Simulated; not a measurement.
**BF₂: geometry relaxation**

The run: geometry relaxation of BF₂, multiplicity 2. Method and program: wB97X-V/def2-SVP, UKS.

Figures and captions count atoms from 1; the log counts them from 0 in places.

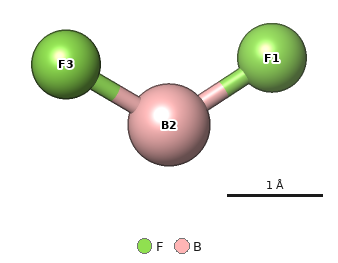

Fig. 1: The input geometry (ball-and-stick view, seen at a tilt; atoms are numbered from 1 in the order of the input).

**Key numbers**

| quantity | value |
| --- | --- |
| outcome | converged |
| total energy | −224.315463 hartree |
| basis functions | 42 |
| largest force | 0.012 eV/Å |
| ⟨S²⟩ | 0.751 |
| SCF solution under orbital rotations | stable |
| dipole moment | 0.24 D |
| hardware | 1 thread of Intel Xeon @ 2.50GHz (Skylake/Cascade Lake), 32 GiB of memory available, shared host |
| wall time | 15 s |
| peak memory | 0.17 GiB |

**The input**
```yaml
basis:
  gaussian:
    orbitals: def2-SVP
crystal:
  periodic: [false, false, false]
  atoms:
    - {symbol: F, position_ang: [1.154300, 0.456900, -0.361900]}
    - {symbol: B, position_ang: [-0.001900, -0.031000, 0.025200]}
    - {symbol: F, position_ang: [-1.095400, 0.528700, -0.438900]}
relax: {}
hamiltonian:
  xc: {name: wB97X-V}
magnetization:
  spin_polarized: true
  initial_magnetization: 1
```

Launch command:
```bash
dft run input.yaml --threads 1 --pin off --max-ram 3480MiB --events-out events.jsonl --progress --plain --runs-dir runs
```

**What the program printed**
```
The last accepted step is kept in runs//last_step.txt (removed where the run ends without a failure and the disk answers)
Functional definition: wB97X-V
  name "wB97X-V"
  parameter omega = 0.3/bohr
  parameter cx = 0.167
  parameter cx1 = 0.603
  parameter cx2 = 1.194
  parameter css0 = 0.556
  parameter css1 = -0.257
  parameter cos0 = 1.219
  parameter cos1 = -1.850
  parameter b = 6.0
  parameter c = 0.01
  exchange = spin_sum(e_x_unif_sr(omega)*poly(b97_u_x, 1 - cx, cx1, cx2)) + cx*exact_x_sr(omega) + exact_x_lr(omega)
  correlation = spin_sum(e_c_pw_same_spin*poly(b97_u_same, css0, css1))
      + integral(e_c_pw_opposite_spin*poly(b97_u_opposite, cos0, cos1)) + vv10(b, c)
447 factors; integrals over basis functions are off by at most 1.8e-4 eV
106 factors; integrals over basis functions are off by at most 1.1e-6 eV
mean field evaluation 1: about -6101.8819 eV, gradient 2.3e1 eV
mean field evaluation 2: about -6102.1081 eV, gradient 2.5e1 eV
mean field evaluation 4: about -6103.8922 eV, gradient 4.1e-1 eV
mean field evaluation 8: about -6103.9263 eV, gradient 2.7e-2 eV
mean field evaluation 16: about -6103.9264 eV, gradient 3.5e-5 eV
mean field -6103.92635705 eV, -224.3151562317 hartree, gradient 3.5e-5 eV, S^2 0.751074; 0 other end points of the search recorded, 0 dependent functions left out
the calculation of the forces begins
reference -6103.92635711 eV, -224.3151562339 hartree; 12, 11 occupied and 30, 31 virtual orbitals, 447 factors
relax step   1: F+E_penalty+E_count = -6103.92635705 eV  Δ(F+E_penalty+E_count) = +0.000e0 eV  max|allowed force component| = 3.165e-1 eV/Å  Δτ_max = 0.0000 Å  (28 SCF iters, accepted)
these checks for a lower state are left out or cut short: starts, cluster_reference, orbital_swaps, neighbouring_geometries, increment
447 factors; integrals over basis functions are off by at most 1.8e-4 eV
106 factors; integrals over basis functions are off by at most 1.1e-6 eV
mean field -6103.93268652 eV, -224.3153888353 hartree, gradient 1.6e-5 eV, S^2 0.751074; 0 other end points of the search recorded, 0 dependent functions left out
the calculation of the forces begins
reference -6103.93268659 eV, -224.3153888381 hartree; 12, 11 occupied and 30, 31 virtual orbitals, 447 factors
relax step   2: F+E_penalty+E_count = -6103.93268652 eV  Δ(F+E_penalty+E_count) = -6.329e-3 eV  max|allowed force component| = 1.821e-1 eV/Å  Δτ_max = 0.0095 Å  (32 SCF iters, accepted)
these checks for a lower state are left out or cut short: starts, cluster_reference, orbital_swaps, neighbouring_geometries, increment
447 factors; integrals over basis functions are off by at most 1.8e-4 eV
106 factors; integrals over basis functions are off by at most 1.0e-6 eV
mean field evaluation 32: about -6103.9347 eV, gradient 1.6e-5 eV
mean field -6103.93470854 eV, -224.3154631434 hartree, gradient 1.6e-5 eV, S^2 0.751072; 0 other end points of the search recorded, 0 dependent functions left out
the calculation of the forces begins
reference -6103.93470864 eV, -224.3154631468 hartree; 12, 11 occupied and 30, 31 virtual orbitals, 447 factors
relax step   3: F+E_penalty+E_count = -6103.93470854 eV  Δ(F+E_penalty+E_count) = -2.022e-3 eV  max|allowed force component| = 9.524e-3 eV/Å  Δτ_max = 0.0092 Å  (32 SCF iters, accepted)
```

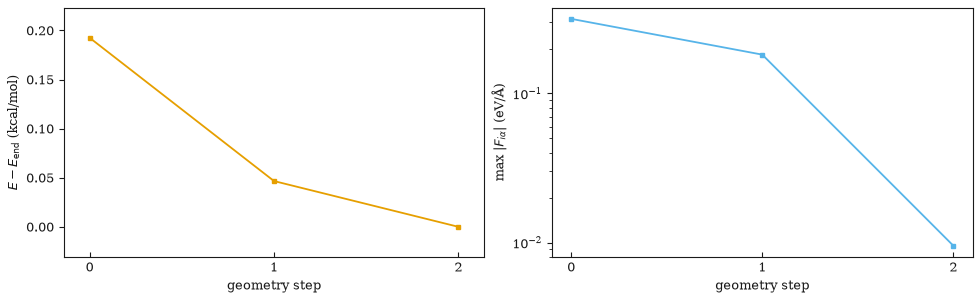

Fig. 2: Progress of the relaxation, step by step (the first geometry is step 0 here and step 1 in the log).

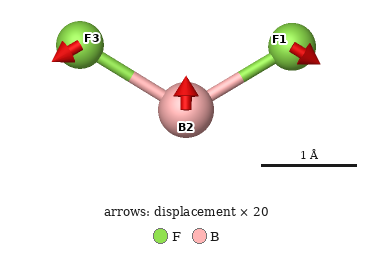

Fig. 3: The starting structure with the displacements as red arrows, magnified 20 times (ball-and-stick view, seen on its broad side). The two geometries are laid on each other by the best rigid fit. After 2 geometry steps the energy has fallen by 0.19 kcal/mol. The largest force component goes from 0.32 to 0.0095 eV/Å. B2 moves most after the best rigid fit: 0.018 Å. By element the largest moves are B 0.018 Å, F 0.018 Å. Among the angles that change: F1–B2–F3 118.1° → 120.8°. (Atoms are counted from 1 in the order of the input.)

```
447 factors; integrals over basis functions are off by at most 1.8e-4 eV
106 factors; integrals over basis functions are off by at most 1.0e-6 eV
mean field -6103.93470854 eV, -224.3154631434 hartree, gradient 1.6e-5 eV, S^2 0.751072; 1 other end points of the search recorded, 0 dependent functions left out
the calculation of the forces begins
reference -6103.93470864 eV, -224.3154631468 hartree; 12, 11 occupied and 30, 31 virtual orbitals, 447 factors
Total energy: -6103.93470864 eV, -224.3154631468 hartree
Atom 0 at     1.168969     0.449359    -0.355647 Å, force    -0.006423    -0.004556     0.003651 eV/Å
Atom 1 at    -0.001018    -0.016899     0.013743 Å, force     0.000528     0.009524    -0.007739 eV/Å
Atom 2 at    -1.110952     0.522141    -0.433696 Å, force     0.005895    -0.004967     0.004087 eV/Å
Dipole moment:    -0.002296    -0.038461     0.031251 e Å
```

**Trajectory as extended XYZ (Å, eV, eV/Å), 3 frames, from step=1 to step=3**
```
3
Properties=species:S:1:pos:R:3:forces:R:3 step=1 energy=-6103.92636
F     1.1543    0.4569   -0.3619    0.1716  -0.1650   0.1356
B    -0.0019   -0.0310    0.0252    0.0228   0.3165  -0.2571
F    -1.0954    0.5287   -0.4389   -0.1944  -0.1515   0.1216
3
Properties=species:S:1:pos:R:3:forces:R:3 step=2 energy=-6103.93269
F     1.1624    0.4531   -0.3588    0.0484  -0.0932   0.0762
B    -0.0015   -0.0240    0.0195    0.0128   0.1821  -0.1480
F    -1.1039    0.5255   -0.4363   -0.0611  -0.0889   0.0718
3
Properties=species:S:1:pos:R:3:forces:R:3 step=3 energy=-6103.93471
F     1.1690    0.4494   -0.3556   -0.0064  -0.0046   0.0037
B    -0.0010   -0.0169    0.0137    0.0005   0.0095  -0.0077
F    -1.1110    0.5221   -0.4337    0.0059  -0.0050   0.0041
```
